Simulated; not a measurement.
**C₂H₁₀N₃Y: density, localisation and related maps**

Input

```
crystal:
  periodic: [false, false, false]
  atoms:
    - symbol: C
      position_ang: [0.246917, -0.918792, 1.879769]
    - symbol: C
      position_ang: [1.529328, -1.457137, -0.060145]
    - symbol: N
      position_ang: [0.478839, -0.645170, 0.488557]
    - symbol: N
      position_ang: [-0.175794, 1.151576, -2.716502]
    - symbol: "N"
      position_ang: [-2.167336, 1.978808, 0.316393]
    - symbol: "Y"
      position_ang: [-0.626077, 0.823102, -0.639449]
    - symbol: H
      position_ang: [-0.564841, -0.282226, 2.279863]
    - symbol: H
      position_ang: [-0.052349, -1.972436, 2.071126]
    - symbol: H
      position_ang: [1.140294, -0.729916, 2.514225]
    - symbol: H
      position_ang: [1.689660, -1.229133, -1.130806]
    - symbol: H
      position_ang: [1.314642, -2.546239, 0.003994]
    - symbol: H
      position_ang: [2.506746, -1.303313, 0.447135]
    - symbol: H
      position_ang: [-0.625545, 1.819097, -3.343663]
    - symbol: H
      position_ang: [0.528174, 0.681539, -3.285909]
    - symbol: H
      position_ang: [-2.747003, 2.700974, -0.112159]
    - symbol: H
      position_ang: [-2.475644, 1.929265, 1.287574]
basis:
  gaussian:
    orbitals: def2-SVPD
hamiltonian:
  xc: pbe0
output: {forces: true, orbitals: {seedname: orbitals}}
```

Command:

```sh
dft run input.yaml --threads 2 --pin off --max-ram 6090MiB --events-out events.jsonl --progress --plain --runs-dir runs
```

Geometry: PBE0-D4/def2-SVP; core potentials replace the inner electrons of Y.

Method: isolated molecule in a Gaussian basis; Kohn-Sham density functional theory, functional PBE0.

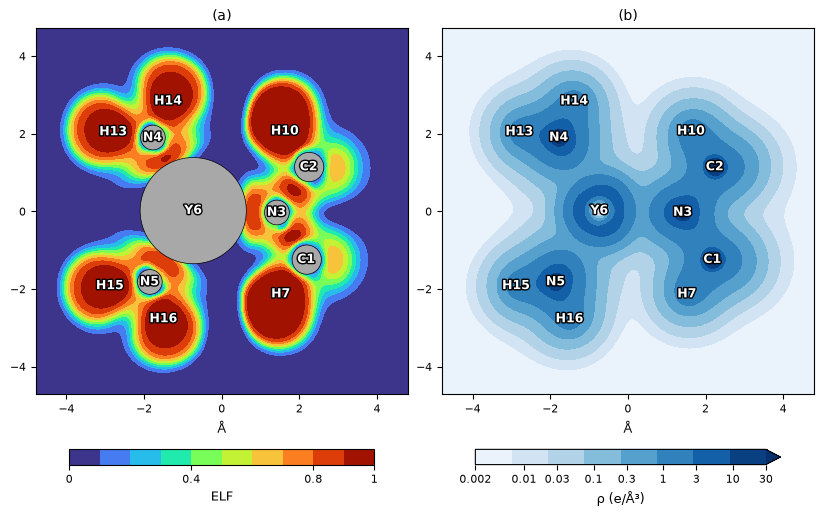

Figure 1. (a) electron localisation function; (b) electron density on the plane of atoms C1, Y6 and N3. Grey discs cover the atomic cores in the ELF map.

**Interpret the plot.**

- The plane passes through C, N, Y and H nuclei.
- C–N (1.44 Å): ρ is about 2 e/Å³ halfway; the ELF peaks at about 0.90 between the atoms, as expected for a covalent bond.
- Y–N (2.15 Å): ρ is about 0.6 e/Å³ halfway; the ELF peaks at about 0.90 in the valence shell of N, 0.6 Å from its nucleus, and drops to about 0.20 between the two atoms; a largely ionic contact.
- C–Y (3.18 Å): ρ is about 0.51 e/Å³ halfway; the ELF is about 0.65 at the midpoint.
- N–H (1.02 Å): ρ is about 2.7 e/Å³ halfway; the ELF climbs to about 1 towards the hydrogen, as it does in any bond to H: an ordinary covalent bond to hydrogen.
- C–H (1.11 Å): ρ at the midpoint is about 1.9 e/Å³; the ELF climbs to about 1 towards the hydrogen (an ordinary covalent bond to hydrogen).

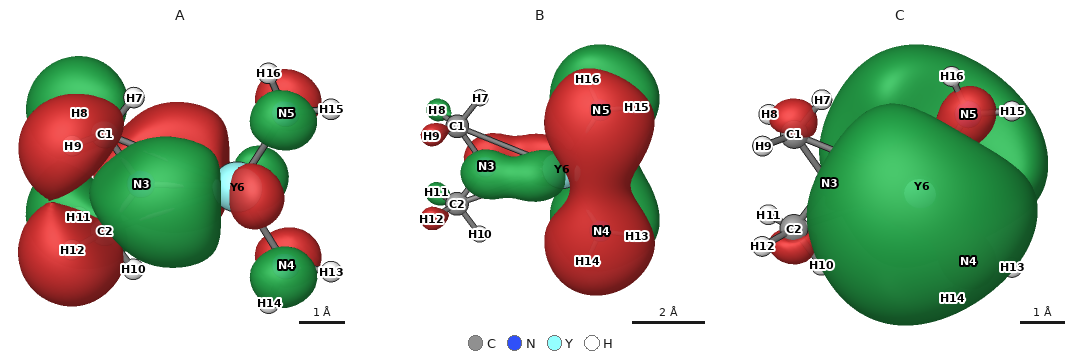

Figure 2. Three frontier orbitals at ±0.04 Å⁻³ᐟ² (green and red are the two phases), in no order.

**Order the three orbitals by energy and name them.**

B is the HOMO−1 (−6.51 eV). It lies mainly on N4 (about 35 %), N5 (about 35 %) and Y6 (about 15 %); largely a combination of lone pairs on N4 and N5. A is the HOMO (−5.66 eV). By Hirshfeld shares it lies mainly on N3 (about 50 %), Y6 (about 10 %), C1 (about 10 %) and C2 (about 10 %). C is the LUMO (−1.16 eV). It lies mainly on Y6 (about 85 %).

**What is the HOMO–LUMO gap?**

4.50 eV between the orbital energies.

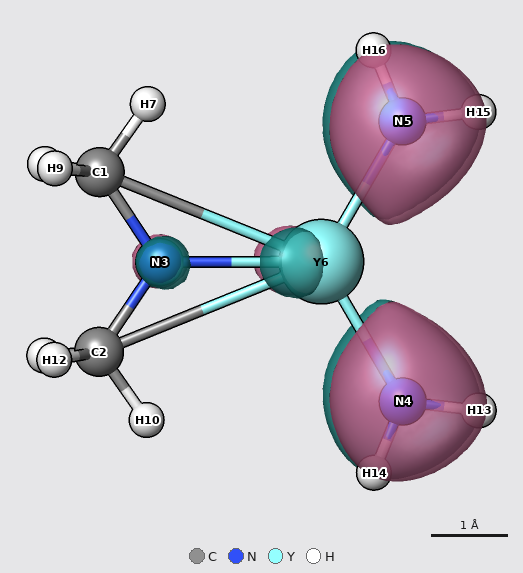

Figure 3. The HOMO−1 at ±0.1 Å⁻³ᐟ² (teal and pink are the two phases), seen across its widest extent.

**Where does this orbital lie, and at what energy?**

It lies mainly on N4 (about 35 %), N5 (about 35 %) and Y6 (about 15 %); largely a combination of lone pairs on N4 and N5. Its energy is −6.51 eV.

The run behind this (16 atoms in its input) took 11 s (wall time) on 2 threads of Arm Neoverse V2. The host was shared, so the time is rough. The program was a development build.
